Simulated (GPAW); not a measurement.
## OH/Ir(100): simulated STM images

What would a tunnelling microscope show on OH/Ir(100)?

Method: GPAW, PAW setups; slab in vacuum, relaxation, in the first sound run; inputs show where later runs differ, in GPAW 26.7.0.

## 1. The starting structure

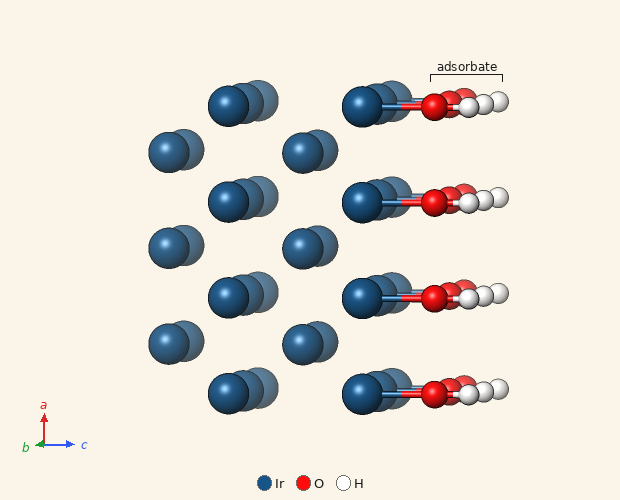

The starting structure, seen from the side, with the c axis across the page (iridium blue, oxygen red, hydrogen white). 3×2×1 cells are drawn. Some periodic images of atoms are drawn too.

The cell holds 6 atoms: 4 Ir, 1 O and 1 H. Its edges and angles: a = 2.715 Å, b = 2.715 Å, c = 24.810 Å, α = 90.0°, β = 90.0°, γ = 90.0°. Vacuum lies along c.

Structure file:

```
Ir O H
1.0
     2.71529    0.00000    0.00000
     0.00000    2.71529    0.00000
     0.00000    0.00000   24.81000
Ir O H
4 1 1
Direct
  0.50000 0.50000 0.32245
  0.00000 0.00000 0.39984
  0.50000 0.50000 0.47723
  0.00000 0.00000 0.55462
  0.00000 0.00000 0.63805
  0.00000 0.00000 0.67755
```

## 2. Relaxing the atoms

Forces are removed first; all later runs use this geometry. The lowest 3 atoms are held at bulk positions and keep their forces.

The input, run.py:

```python
import json
import numpy as np
from ase import Atoms
from ase.constraints import FixAtoms
from ase.optimize import BFGS
from gpaw import GPAW, PW

slab = Atoms(
    ['Ir', 'Ir', 'Ir', 'Ir', 'O', 'H'],
    positions=[
        [1.35765, 1.35765, 8.00000],
        [0.00000, 0.00000, 9.92000],
        [1.35765, 1.35765, 11.84000],
        [0.00000, 0.00000, 13.76000],
        [0.00000, 0.00000, 15.83000],
        [0.00000, 0.00000, 16.81000]],
    cell=[[2.71529, 0.0, 0.0], [0.0, 2.71529, 0.0], [0.0, 0.0, 24.81]],
    pbc=[True, True, False])

slab.calc = GPAW(mode=PW(500), xc='PBE', kpts={'size': (12, 12, 1), 'gamma': True},
                 occupations={'name': 'fermi-dirac', 'width': 0.1}, nbands='160%',
                 convergence={'density': 1e-05}, maxiter=200,
                 poissonsolver={'dipolelayer': 'xy'},
                 symmetry={'tolerance': 1e-3, 'extra_ids': [1, 1, 1, 0, 0, 0]}, txt='slab.txt')
result = {}
slab.set_constraint(FixAtoms([0, 1, 2]))
path = []
opt = BFGS(slab, maxstep=0.2)
opt.attach(lambda: path.append((slab.get_potential_energy(), slab.positions.tolist(), slab.get_forces().tolist())))
result['relaxed'] = bool(opt.run(fmax=0.03, steps=40))
result['path'] = path
energy = slab.get_potential_energy()
fermi = slab.calc.get_fermi_level()
v = slab.calc.get_electrostatic_potential().mean((0, 1)) - fermi
n = slab.calc.get_pseudo_density().mean((0, 1))
L = slab.cell[2, 2]
z = np.arange(len(v)) * L / len(v)
low, high = slab.positions[:, 2].min(), slab.positions[:, 2].max()
below, above = np.interp([low - 5.8, high + 5.8], z, v)
slopes = [np.interp(x, z, np.gradient(v, z)) for x in (low - 5.8, high + 5.8)]
eps = np.array([[slab.calc.get_eigenvalues(k, s) for k in range(len(slab.calc.get_ibz_k_points()))]
                for s in range(slab.calc.get_number_of_spins())]) - fermi
top, bottom = eps[eps < 0].max(), eps[eps > 0].min()
dipole = slab.get_dipole_moment()[2]
print(f'energy {energy:.4f} eV, Fermi level {fermi:.4f} eV, dipole {dipole:.5f} e A')
print(f'potential 5.8 A off the faces, from the Fermi level: lower {below:.4f} eV, upper {above:.4f} eV')
print(f'slope of the potential there: lower {slopes[0]:.5f}, upper {slopes[1]:.5f} eV/A')
print(f'nearest levels on the mesh: {top:.4f} and {bottom:.4f} eV')
print('magnetic moment', round(slab.get_magnetic_moment(), 3))
result.update(energy=energy, fermi=fermi, dipole=dipole, below=below, above=above, slopes=slopes, edges=[top, bottom],
              z=z.tolist(), v=v.tolist(), n=n.tolist(), positions=slab.positions.tolist(),
              forces=slab.get_forces(apply_constraint=False).tolist(), moments=slab.get_magnetic_moments().tolist())
json.dump(result, open('result.json', 'w'))
```

Launch:

```sh
$ OMP_NUM_THREADS=1 OPENBLAS_NUM_THREADS=1 python run.py
```

What it wrote:

```text
Step          Energy          fmax
BFGS:    0      -44.175083        1.968357
BFGS:    1      -44.258606        1.344941
BFGS:    2      -44.338323        1.294428
BFGS:    3      -44.359260        0.420158
BFGS:    4      -44.366665        0.491903
BFGS:    5      -44.426633        0.856514
BFGS:    6      -44.438624        0.388012
BFGS:    7      -44.441000        0.008306
energy -44.3521 eV, Fermi level 2.3338 eV, dipole 0.13316 e A
potential 5.8 A off the faces, from the Fermi level: lower 5.5740 eV, upper 2.2970 eV
slope of the potential there: lower -0.00063, upper -0.00000 eV/A
nearest levels on the mesh: -0.0029 and 0.0092 eV
magnetic moment 0.0
```

The job ended after 21 min (1 thread of Arm Neoverse V2, shared host; peak memory 0.34 GiB).

This run has no spin polarisation, although Ir can carry a moment.

The steps of the relaxation:

```
step  energy less that of the first step (eV)  largest force (eV/Å)
   1                                   0.0000                1.9684
   2                                  -0.0837                1.3449
   3                                  -0.1634                1.2944
   4                                  -0.1845                0.4202
   5                                  -0.1920                0.4919
   6                                  -0.2549                0.8565
   7                                  -0.2671                0.3880
   8                                  -0.2697                0.0083
```

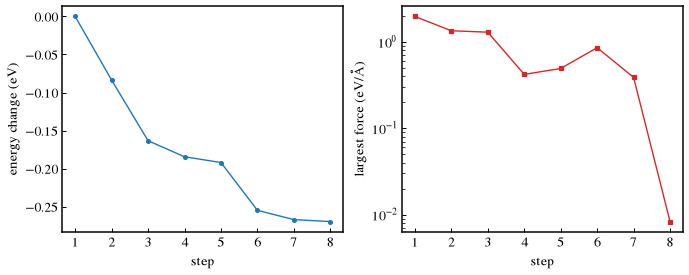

Energy and largest force along the relaxation.

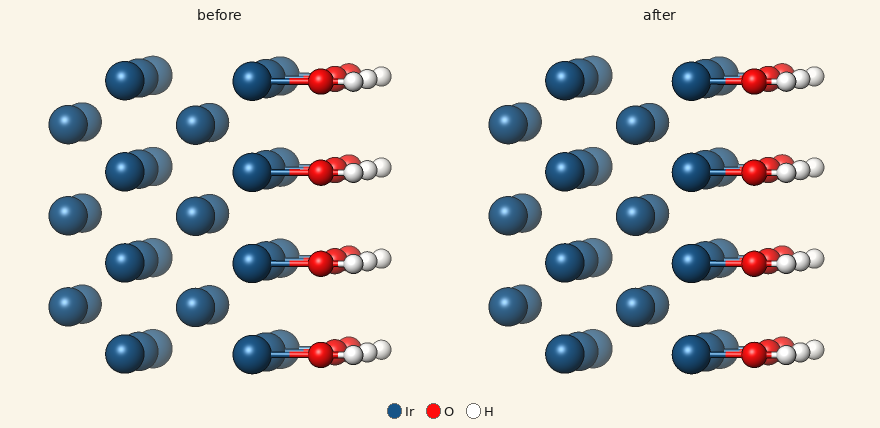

The structure before and after the relaxation, drawn at the same scale.

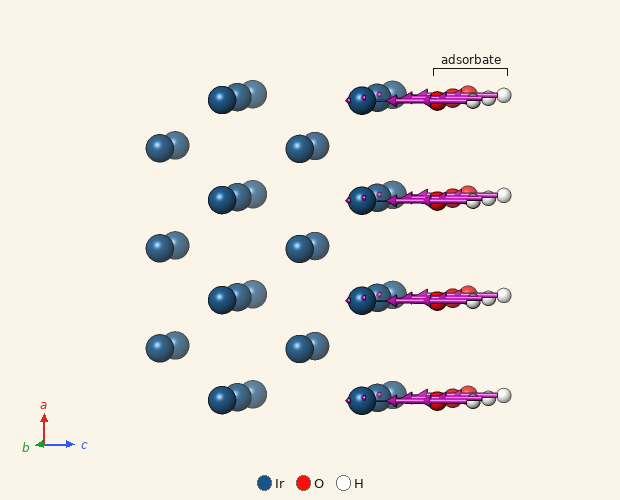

Displacements in the relaxation, exaggerated; the longest in the cell stands for 0.21 Å. 3×2×1 cells are drawn. Some periodic images of atoms are drawn too.

The atoms that moved most (Å):

```
atom     dx     dy      dz  length
  H6  0.000  0.000  -0.214   0.214
  O5  0.000  0.000  -0.199   0.199
 Ir4  0.000  0.000  -0.024   0.024
```

Final coordinates:

```cif
data_structure
_symmetry_space_group_name_H-M 'P 1'
_symmetry_Int_Tables_number 1
_cell_length_a 2.7153
_cell_length_b 2.7153
_cell_length_c 24.8100
_cell_angle_alpha 90.000
_cell_angle_beta 90.000
_cell_angle_gamma 90.000
_cell_volume 182.92
loop_
_atom_site_label
_atom_site_type_symbol
_atom_site_fract_x
_atom_site_fract_y
_atom_site_fract_z
_atom_site_occupancy
Ir1 Ir 0.50000 0.50000 0.32245 1
Ir2 Ir 0.00000 0.00000 0.39984 1
Ir3 Ir 0.50000 0.50000 0.47723 1
Ir4 Ir 0.00000 0.00000 0.55365 1
O5 O 0.00000 0.00000 0.63003 1
H6 H 0.00000 0.00000 0.66892 1
```

This step gave:

- dipole along the normal: 0.1332 e·Å
- levels nearest the Fermi level on the mesh: -0.002921, 0.009206 eV from the Fermi level
- upper work function: 2.297 eV
- lower work function: 5.574 eV

The electrostatic potential energy of an electron (without an applied field's), less the Fermi level, planar mean oscillates, so the rows of the table below give means over windows of 2.08 Å about each position, cut where the curve ends. Its maxima inside the range that stand out by 2 % of the span (Å: eV): 0.5: 5.57, 8.9: -4.37, 10.9: -4.73, 12.8: -5.18, 15.0: 1.94, 16.3: 1.72. Its minima: 8.0: -25.9, 9.9: -26.6, 11.8: -26.9, 13.8: -26.2, 15.6: -7.85, 16.7: 0.134.

Electrostatic potential energy of an electron (without an applied field's), less the Fermi level, planar mean against z; means over each step:

```
z (Å)  electrostatic potential energy of an electron (without an applied field's), less the Fermi level, planar mean (eV)
 1.04                                                                                                                5.43
 3.12                                                                                                                5.57
 5.20                                                                                                                5.46
 7.28                                                                                                               -8.32
 9.36                                                                                                               -14.8
11.44                                                                                                               -14.7
13.52                                                                                                               -14.0
15.60                                                                                                               -1.17
17.68                                                                                                                1.86
19.76                                                                                                                2.29
21.84                                                                                                                2.30
23.92                                                                                                                2.39
```

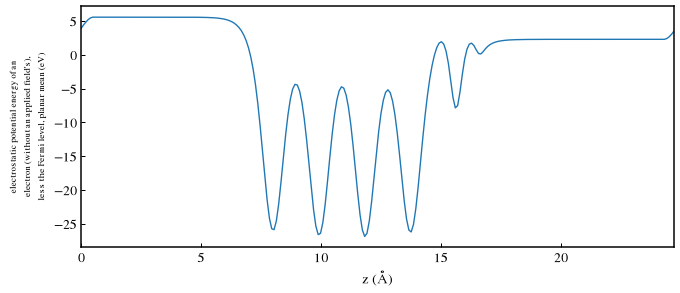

Electrostatic potential energy of an electron (without an applied field's), less the Fermi level, planar mean, plotted against z.

The pseudo valence density, planar mean oscillates, so the rows of the table below give means over windows of 1.94 Å about each position, cut where the curve ends. Its maxima inside the range that stand out by 2 % of the span (Å: e/Å³): 7.9: 1.96, 9.9: 1.99, 11.8: 2.00, 13.8: 2.02, 15.7: 0.941. Its minima: 8.9: 0.493, 10.9: 0.492, 12.8: 0.496, 14.7: 0.254.

The pseudo valence density, planar mean by z; means over each step:

```
z (Å)  pseudo valence density, planar mean (e/Å³)
 2.91                                      7.9e-6
 4.85                                     0.00152
 6.79                                       0.304
 8.73                                        1.06
10.67                                        1.07
12.61                                        1.08
14.55                                       0.836
16.49                                       0.329
18.43                                     0.00192
20.37                                      2.0e-5
```

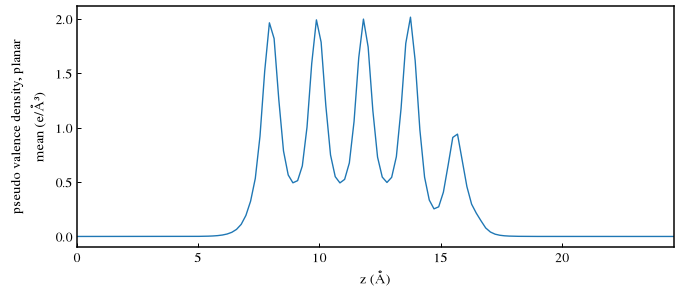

Pseudo valence density, planar mean against z.

The relaxation lowered the energy of the cell by 0.270 eV (energies extrapolated to zero smearing; the optimiser's log prints free energies). The largest force left on a free atom is 0.0083 eV/Å.

## 3. The slab's potential

With the geometry fixed, the planar mean of the potential gives the vacuum level on each side.

This step: GPAW, PAW setups; slab in vacuum (GPAW 26.7.0).

Edit run.py of step 2 so:

```diff
@@ -3,4 +3,3 @@
 from ase import Atoms
-from ase.constraints import FixAtoms
-from ase.optimize import BFGS
+from ase.dft.stm import STM
 from gpaw import GPAW, PW
@@ -13,5 +12,5 @@
         [1.35765, 1.35765, 11.84000],
-        [0.00000, 0.00000, 13.76000],
-        [0.00000, 0.00000, 15.83000],
-        [0.00000, 0.00000, 16.81000]],
+        [0.00000, 0.00000, 13.73617],
+        [0.00000, 0.00000, 15.63105],
+        [0.00000, 0.00000, 16.59584]],
     cell=[[2.71529, 0.0, 0.0], [0.0, 2.71529, 0.0], [0.0, 0.0, 24.81]],
@@ -23,10 +22,4 @@
                  poissonsolver={'dipolelayer': 'xy'},
-                 symmetry={'tolerance': 1e-3, 'extra_ids': [1, 1, 1, 0, 0, 0]}, txt='slab.txt')
+                 symmetry={'tolerance': 1e-3}, txt='slab.txt')
 result = {}
-slab.set_constraint(FixAtoms([0, 1, 2]))
-path = []
-opt = BFGS(slab, maxstep=0.2)
-opt.attach(lambda: path.append((slab.get_potential_energy(), slab.positions.tolist(), slab.get_forces().tolist())))
-result['relaxed'] = bool(opt.run(fmax=0.03, steps=40))
-result['path'] = path
 energy = slab.get_potential_energy()
@@ -52,2 +45,16 @@
               forces=slab.get_forces(apply_constraint=False).tolist(), moments=slab.get_magnetic_moments().tolist())
+
+# Images need the states of the whole zone, up to time reversal
+slab.calc = slab.calc.fixed_density(symmetry={'point_group': False}, txt='states.txt', nbands='280%',
+                                    convergence={'bands': 'CBM+2.3'})
+stm = STM(slab)
+result['stm'] = []
+for bias in [-1.5, 2.0]:
+    height = high + 3.5
+    current = stm.get_averaged_current(bias, height)
+    x, y, h = stm.scan(bias, current)
+    i, f = divmod(height / L * stm.ldos.shape[2], 1)
+    I = abs((1 - f) * stm.ldos[:, :, int(i)] + f * stm.ldos[:, :, int(i) + 1])
+    print(f'bias {bias} V: mean current at 3.5 A {current:.4e}, corrugation {np.ptp(h):.4f} A')
+    result['stm'].append(dict(bias=bias, current=current, h=(h - high).tolist(), I=I.tolist()))
 json.dump(result, open('result.json', 'w'))
```

What it wrote:

```text
energy -44.3521 eV, Fermi level 2.3338 eV, dipole 0.13316 e A
potential 5.8 A off the faces, from the Fermi level: lower 5.5739 eV, upper 2.2971 eV
slope of the potential there: lower -0.00064, upper 0.00000 eV/A
nearest levels on the mesh: -0.0029 and 0.0092 eV
magnetic moment 0.0
bias -1.5 V: mean current at 3.5 A 7.8920e-06, corrugation 0.0808 A
bias 2.0 V: mean current at 3.5 A 1.2502e-03, corrugation 0.0332 A
```

Run time: 9.2 min. Hardware: 1 thread; peak memory 0.99 GiB.

Numbers from this step:

| Property | Result |
| --- | --- |
| levels nearest the Fermi level on the mesh | -0.002896, 0.009195 eV from the Fermi level |
| corrugation -1.5 | 0.08077 Å |
| corrugation 2 | 0.03315 Å |

The electrostatic potential energy of an electron (without an applied field's), less the Fermi level, planar mean oscillates, so the rows of the table below give means over windows of 2.08 Å about each position, cut where the curve ends. Its maxima inside the range that stand out by 2 % of the span (Å: eV): 0.5: 5.57, 8.9: -4.37, 10.9: -4.73, 12.8: -5.18, 15.0: 1.94, 16.3: 1.72. Its minima: 8.0: -25.9, 9.9: -26.6, 11.8: -26.9, 13.8: -26.2, 15.6: -7.85, 16.7: 0.134.

Table of electrostatic potential energy of an electron (without an applied field's), less the Fermi level, planar mean by z; means over each step:

```
z (Å)  electrostatic potential energy of an electron (without an applied field's), less the Fermi level, planar mean (eV)
 1.04                                                                                                                5.42
 3.12                                                                                                                5.57
 5.20                                                                                                                5.46
 7.28                                                                                                               -8.32
 9.36                                                                                                               -14.8
11.44                                                                                                               -14.7
13.52                                                                                                               -14.0
15.60                                                                                                               -1.17
17.68                                                                                                                1.86
19.76                                                                                                                2.29
21.84                                                                                                                2.30
23.92                                                                                                                2.39
```

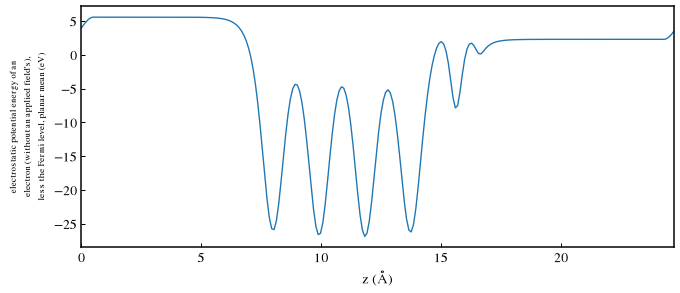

Electrostatic potential energy of an electron (without an applied field's), less the Fermi level, planar mean against z.

The pseudo valence density, planar mean oscillates, so the rows of the table below give means over windows of 1.94 Å about each position, cut where the curve ends. Its maxima inside the range that stand out by 2 % of the span (Å: e/Å³): 7.9: 1.96, 9.9: 1.99, 11.8: 2.00, 13.8: 2.02, 15.7: 0.941. Its minima: 8.9: 0.493, 10.9: 0.492, 12.8: 0.496, 14.7: 0.254.

Table of pseudo valence density, planar mean by z; means over each step:

(Unchanged from step 2.)

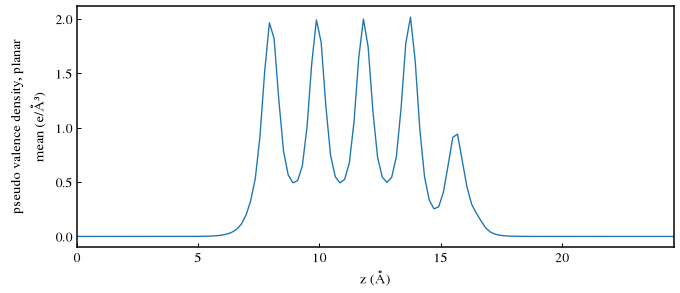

Pseudo valence density, planar mean against z.

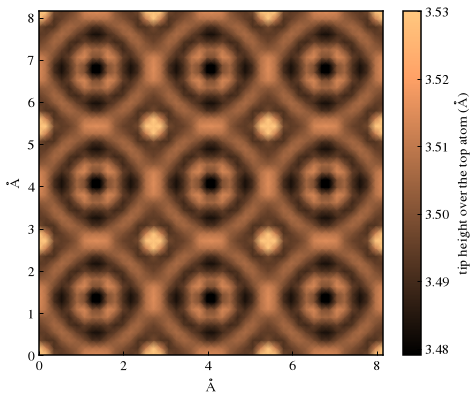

Tip height over the top atom over a1 and a2. Sample bias -1.5 V, constant current at the mean current 3.5 Å over the top atom. The cell is repeated, with its origin at the lower left corner.

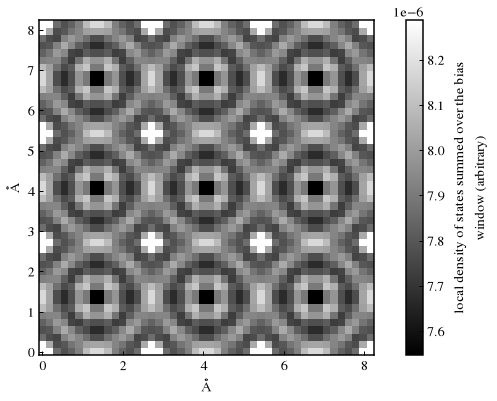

Local density of states summed over the bias window over a1 and a2. Sample bias -1.5 V, constant height 3.5 Å over the top atom. The cell is repeated, with its origin at the lower left corner.

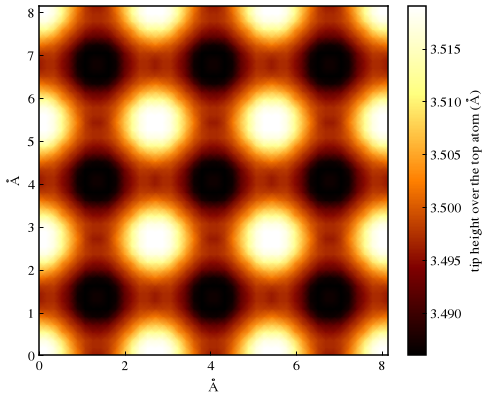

Tip height over the top atom over a1 and a2. Sample bias 2 V, constant current at the mean current 3.5 Å over the top atom. The cell is repeated, with its origin at the lower left corner.

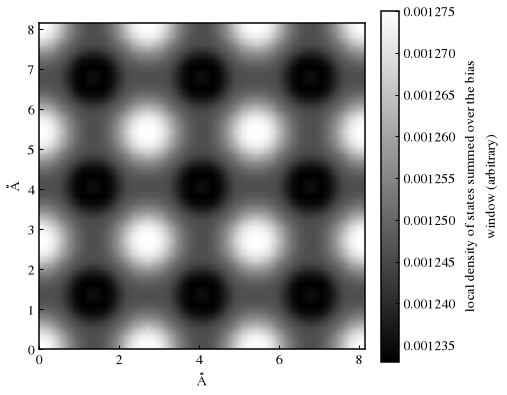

Local density of states summed over the bias window over a1 and a2. Sample bias 2 V, constant height 3.5 Å over the top atom. The cell is repeated, with its origin at the lower left corner.

Force by atom:

```
atom  x (eV/Å)  y (eV/Å)  z (eV/Å)  size
 Ir1      0.00      0.00      0.68  0.68
 Ir2      0.00      0.00     -1.25  1.25
 Ir3      0.00      0.00      0.61  0.61
 Ir4      0.00      0.00      0.00  0.00
  O5      0.00      0.00      0.00  0.00
  H6      0.00      0.00      0.01  0.01
```

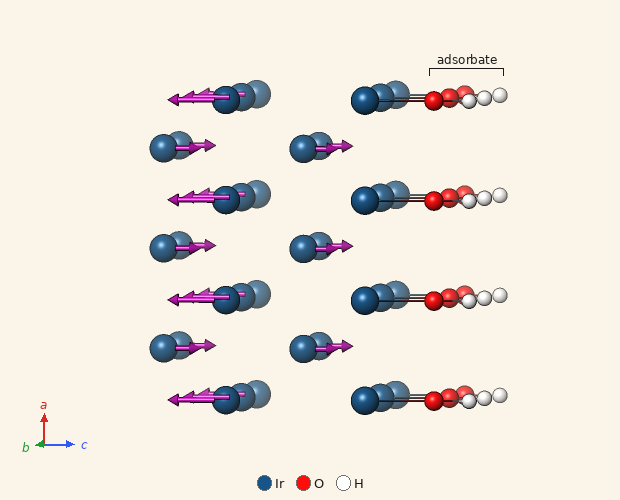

Force as arrows, the longest 1.25 eV/Å. 3×2×1 cells are drawn. Some periodic images of atoms are drawn too.

The potential is flat to 6.4e-4 eV/Å where it is read, so the vacuum is wide enough.

## 4. What came out

| Quantity | Value |
| --- | --- |
| work function, upper and lower face | 2.297 and 5.574 eV |
| dipole along the normal | 0.133 e Å |
| corrugation at -1.5 V | 0.0808 Å as printed, 0.0091 Å or less without short-wave noise |
| corrugation at 2 V | 0.0332 Å |

At -1.5 V GPAW's map carries short-wave noise, which can't be real at this height: without waves under 1.5 Å it spans 0.0091 Å against 0.081 Å printed. The reading below uses the filtered value, which may still be too high. In GPAW's constant-current maps the tip height varies by under 0.05 Å at every bias shown (0.033 Å at most), which is near the numerical ripple of the maps: an s-wave tip would see an almost flat surface. Negative sample bias images filled states, positive bias empty ones. The two faces differ by 3.3 eV, the step that the slab's dipole makes (e p/(ε0 A) gives 3.3 eV), so the dipole layer is needed. The images are of Tersoff-Hamann type: an s-wave tip, no tip-sample forces, heights closer than in a microscope. A step this large can push the bands of the two faces into overlap; where that closed the gap, the step is pinned by the semilocal gap, which is too small. The cell of 7.37 Å² holds one OH, started on one chosen site; other sites and coverages weren't tried. The in-plane lattice was kept as typed, which isn't the functional's own and leaves some strain; spin-orbit coupling and temperature are left out.

[Logs are printed without paths, hosts, clocks, repeated set-up lines and the standing remarks that a program may print on its own settings, such as how far it seeks lower states.]

[Hosts, paths, dates, database ids (printed as entryN), source tags and the programs' standing remarks are cut or masked in the printed files.]
